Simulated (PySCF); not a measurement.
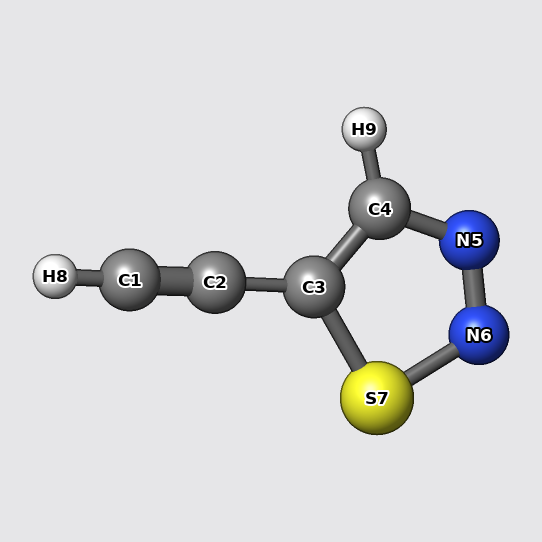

The thickness of each stick grows with its Mayer bond order. The geometry was computed by an optimisation with GFN2-xTB. No frequency run is at hand to confirm it as a minimum. Level of theory: PBE0/pcSseg-1 (PySCF 2.14.0).

Which bond has the highest Mayer bond order?

C1–C2, 2.27, at a length of 1.202 Å.

Which bond has the lowest Mayer bond order?

C2–C3, 0.90, at 1.394 Å.

List the Mayer bond orders of C1–C2, C1–H8, C2–C3, C3–C4, C3–S7, C4–N5, C4–H9, N5–N6, N6–S7.

```
 bond  Mayer order  length (Å)
C1–C2         2.27       1.202
C1–H8         1.15       1.049
C2–C3         0.90       1.394
C3–C4         1.44       1.385
C3–S7         1.24       1.728
C4–N5         1.32       1.334
C4–H9         0.99       1.073
N5–N6         1.52       1.257
N6–S7         1.14       1.656
```

The PBE0/pcSseg-1 NMR shielding run behind this (9 atoms in its input) needed 12 s of wall time on one thread of Arm Neoverse V1, with a peak memory of 0.64 GiB. The host was shared, so the time is rough.
